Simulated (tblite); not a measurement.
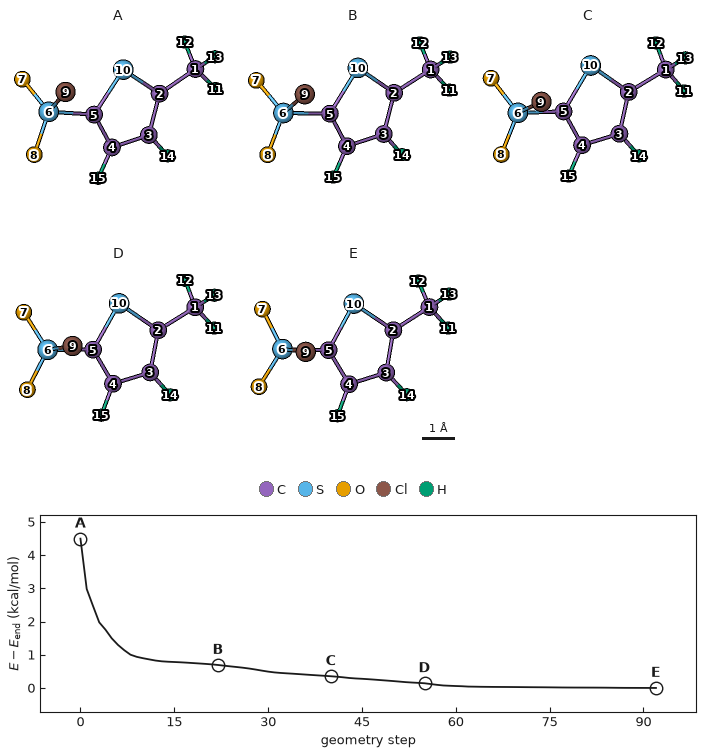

Frames of a relaxation of C$_{5}$H$_{5}$ClO$_{2}$S$_{2}$, marked on the history of the run. A ball-and-stick model, seen at a tilt.

Level of theory: GFN2-xTB geometry optimisation, gas phase in tblite 0.8.0. 

### What happens along the run?

After 92 geometry steps the energy has fallen by 4.49 kcal/mol. Cl9 moves most after the best rigid fit: 0.72 Å. Largest moves by element: Cl 0.72 Å, O 0.62 Å, H 0.37 Å, S 0.28 Å, C 0.20 Å. Near-neighbour distances that change, for instance: C4–C5 1.391 → 1.359 Å, S6–O8 1.448 → 1.425 Å, C5–S6 1.765 → 1.744 Å, S6–O7 1.445 → 1.425 Å. Among the angles between lasting bonds that change: C5–S6–Cl9 109.0° → 101.1°, C5–S6–O8 106.3° → 110.4°, C4–C5–S6 131.9° → 128.0°. Groups turn about C5–S6 by about 30°. From step 0 to 22: Cl9 moves most (0.19 Å), energy −3.80 kcal/mol. From step 22 to 40: Cl9 moves most (0.25 Å), energy −0.34 kcal/mol. From step 40 to 55: O and Cl atoms move most (0.20 Å), energy −0.21 kcal/mol. From step 55 to 92: Cl9 moves most (0.19 Å), energy −0.14 kcal/mol.

```json
{"step": "0", "E − E(0), kcal/mol": "0.00"}
{"step": "1", "E − E(0), kcal/mol": "-1.52"}
{"step": "2", "E − E(0), kcal/mol": "-2.02"}
{"step": "3", "E − E(0), kcal/mol": "-2.52"}
{"step": "4", "E − E(0), kcal/mol": "-2.74"}
{"step": "5", "E − E(0), kcal/mol": "-3.00"}
{"step": "6", "E − E(0), kcal/mol": "-3.20"}
{"step": "7", "E − E(0), kcal/mol": "-3.36"}
{"step": "8", "E − E(0), kcal/mol": "-3.49"}
{"step": "9", "E − E(0), kcal/mol": "-3.56"}
{"step": "10", "E − E(0), kcal/mol": "-3.60"}
{"step": "14", "E − E(0), kcal/mol": "-3.71"}
{"step": "19", "E − E(0), kcal/mol": "-3.76"}
{"step": "23", "E − E(0), kcal/mol": "-3.83"}
{"step": "27", "E − E(0), kcal/mol": "-3.91"}
{"step": "32", "E − E(0), kcal/mol": "-4.04"}
{"step": "36", "E − E(0), kcal/mol": "-4.09"}
{"step": "40", "E − E(0), kcal/mol": "-4.14"}
{"step": "45", "E − E(0), kcal/mol": "-4.22"}
{"step": "49", "E − E(0), kcal/mol": "-4.27"}
{"step": "53", "E − E(0), kcal/mol": "-4.33"}
{"step": "57", "E − E(0), kcal/mol": "-4.40"}
{"step": "62", "E − E(0), kcal/mol": "-4.45"}
{"step": "66", "E − E(0), kcal/mol": "-4.46"}
{"step": "70", "E − E(0), kcal/mol": "-4.47"}
{"step": "75", "E − E(0), kcal/mol": "-4.48"}
{"step": "79", "E − E(0), kcal/mol": "-4.48"}
{"step": "83", "E − E(0), kcal/mol": "-4.49"}
{"step": "88", "E − E(0), kcal/mol": "-4.49"}
{"step": "92", "E − E(0), kcal/mol": "-4.49"}
```

The GFN2-xTB geometry optimisation behind this (15 atoms in its input) took 0.8 s (wall time) on one thread of Arm Neoverse V2, with a peak memory of 0.18 GiB. The host was shared with other jobs, which can slow a run.
